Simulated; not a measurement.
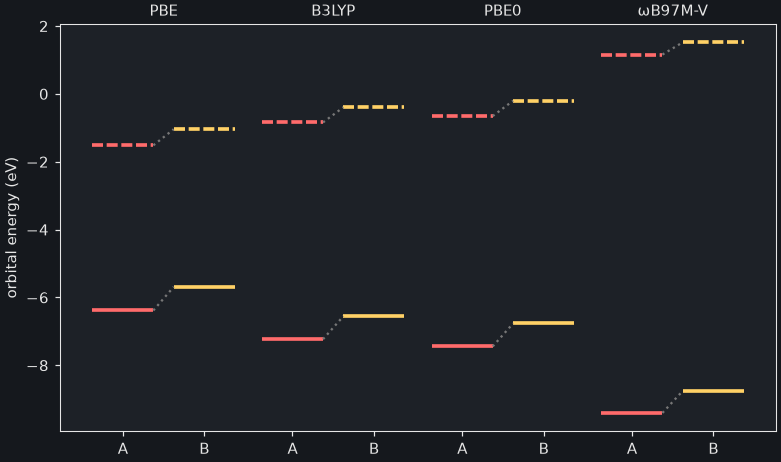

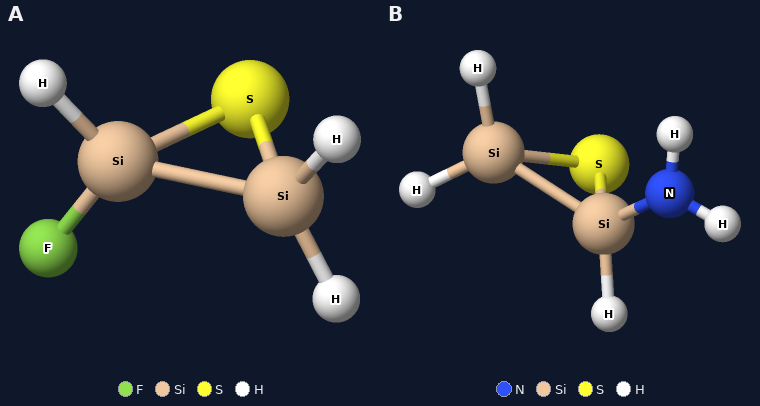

One change: A, Si₂H₃SF (SMILES F[Si@H]1[SiH2]S1), becomes B, Si₂NH₅S (SMILES N[Si@H]1[SiH2]S1). F on Si is replaced by NH₂. HOMO (solid) and LUMO (dashed) computed in def2-TZVPP at PBE0-D4/def2-TZVP geometries, both minima by their frequencies, gas phase. Empty levels above zero depend strongly on the basis.

### What does the change do to HOMO and LUMO?

PBE: the HOMO rises by 0.70 eV, the LUMO rises by 0.47 eV, and the separation goes from 4.87 to 4.65 eV. B3LYP: the HOMO rises by 0.68 eV, the LUMO rises by 0.45 eV, and the separation goes from 6.39 to 6.16 eV. PBE0: the HOMO rises by 0.68 eV, the LUMO rises by 0.45 eV, and the separation goes from 6.79 to 6.56 eV. ωB97M-V: the HOMO rises by 0.65 eV, the LUMO rises by 0.36 eV, and the separation goes from 10.56 to 10.27 eV.

### Do the functionals agree on the effect?

They agree on the direction for both levels; the HOMO shift lies between 0.65 and 0.70 eV and the LUMO shift between 0.36 and 0.47 eV, while the separations themselves differ by up to 5.7 eV between functionals.
